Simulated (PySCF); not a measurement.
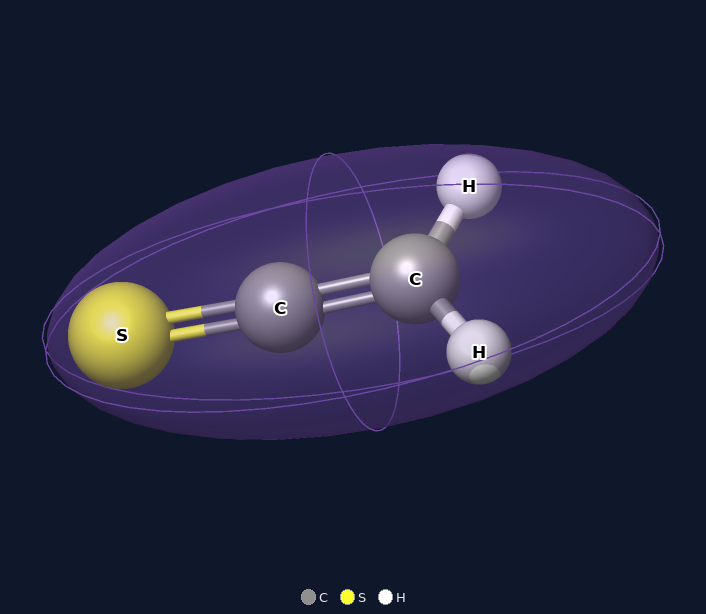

The ellipsoid shows the static dipole polarisability: its half-axes are proportional to the principal values. Geometry: a frame of a GFN2-xTB molecular-dynamics simulation, not a minimum. Method: PBE0/def2-SVPD (PySCF 2.14.0).

Give the principal values, the mean and the anisotropy.

Principal values 32.6, 32.9, 75.6 bohr³; mean 47.0 bohr³ (6.97 Å³); anisotropy 42.9 bohr³, so the longest axis is 2.32 times the shortest.

Timing: the TDDFT PBE0/def2-SVPD run behind this (5 atoms in its input) took 1.5 s (wall time) on one thread of Intel Xeon 6975P-C, with a peak memory of 0.35 GiB. The host was shared, so the time is rough.
